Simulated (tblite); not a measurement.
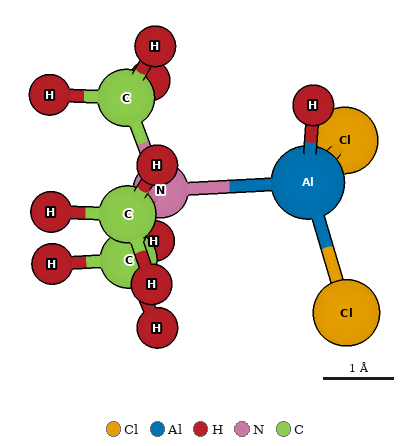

The input geometry (ball-and-stick view, seen at an oblique angle). Sticks mark near contacts. Bond lengths as drawn: Al–Cl 2.05 Å, Al–H 1.54 Å, Al–N 2.11 Å, C–H 1.09 Å and C–N 1.46 Å.

# Frequency calculation, with input and output: C₃H₁₀AlCl₂N

C₃H₁₀AlCl₂N, computed with GFN2-xTB harmonic vibrations, gas phase (tblite 0.8.0).

## The input
```
{"job": {"kind": "ir", "xc": "GFN2-xTB", "basis": "xTB"}, "charge": 0, "multiplicity": 1}
Cl    -0.824484    -1.690501     0.747080
Al    -0.058410     0.078755     0.046559
Cl     1.766647     0.725386     0.723274
H     -1.102495     1.192290    -0.152830
N      0.288140    -0.309376    -1.998844
C      0.744857     0.932887    -2.609082
C     -0.987499    -0.699514    -2.586578
C      1.276930    -1.361866    -2.199837
H      0.840942     0.832976    -3.694733
H      0.031508     1.723820    -2.379537
H      1.707413     1.212647    -2.184767
H     -0.911845    -0.807098    -3.673113
H     -1.311583    -1.643500    -2.152469
H     -1.733862     0.057961    -2.348465
H      1.429500    -1.566100    -3.264391
H      0.939146    -2.271291    -1.703241
H      2.223043    -1.058033    -1.752343
```

The first line tells a small driver script what to run in tblite; the rest is the geometry in Å.

Run on 1 CPU thread, shared host.

Run as:
```bash
OMP_NUM_THREADS=1 python <driver script> task.json out
```

## The program's output
```
mode    cm-1     km/mol
  1      52.9      0.04
  2      96.4      0.03
  3     114.6      7.50
  4     125.4      1.92
  5     169.5      0.46
  6     180.0      2.84
  7     206.3      0.23
  8     249.1      0.43
  9     256.2     12.49
 10     269.1      0.30
 11     421.4      0.61
 12     425.3      0.02
 13     454.5     20.44
 14     490.4     28.17
 15     562.4      3.35
 16     620.6    242.99
 17     633.4    480.05
 18     881.3     43.28
 19    1022.6      0.00
 20    1038.3      6.03
 21    1038.6      9.21
 22    1078.1      6.82
 23    1081.8      9.96
 24    1224.0      1.98
 25    1254.1      1.52
 26    1261.7      4.61
 27    1406.7      9.85
 28    1407.0      3.83
 29    1429.7     12.62
 30    1455.2      0.16
 31    1466.8      1.54
 32    1469.1      0.90
 33    1471.6     10.59
 34    1473.5     11.95
 35    1489.1     37.60
 36    1802.5    199.81
 37    2946.3     10.01
 38    2946.8      7.52
 39    2951.4    121.03
 40    3008.8      1.62
 41    3011.4      6.46
 42    3012.7     15.35
 43    3015.0     11.02
 44    3028.0     12.59
 45    3029.7     24.06
ZPE 341.113  H(298)-E 372.006  G(298)-E 246.457 kJ/mol  S 421.09 J/(mol K)
```

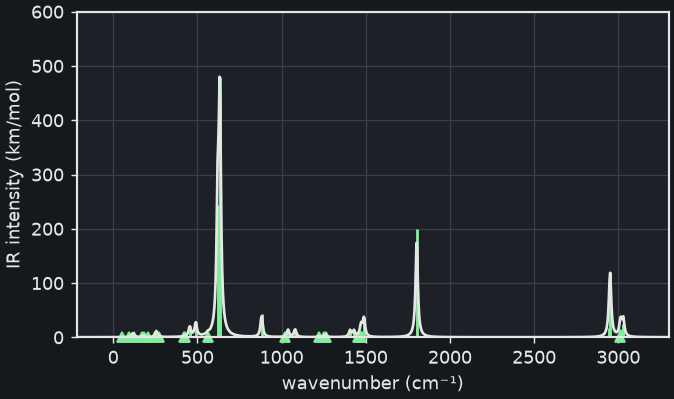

Harmonic infrared spectrum, unscaled: sticks (degenerate modes added up, dark ones marked on the axis) with a Lorentzian envelope of 16 cm⁻¹ full width, scaled to the tallest stick. 45 modes from 53 to 3030 cm⁻¹, none imaginary. The strongest line is at 633 cm⁻¹ (480 km/mol).

## Results in brief

```csv
quantity,value
outcome,converged
total energy,−674.7883 eV
zero-point energy,81.5280 kcal/mol
wall time,1.3 s
peak memory,0.32 GiB
```

Hardware used: one thread of Intel Xeon Platinum 8259CL. The machine was shared with other jobs.
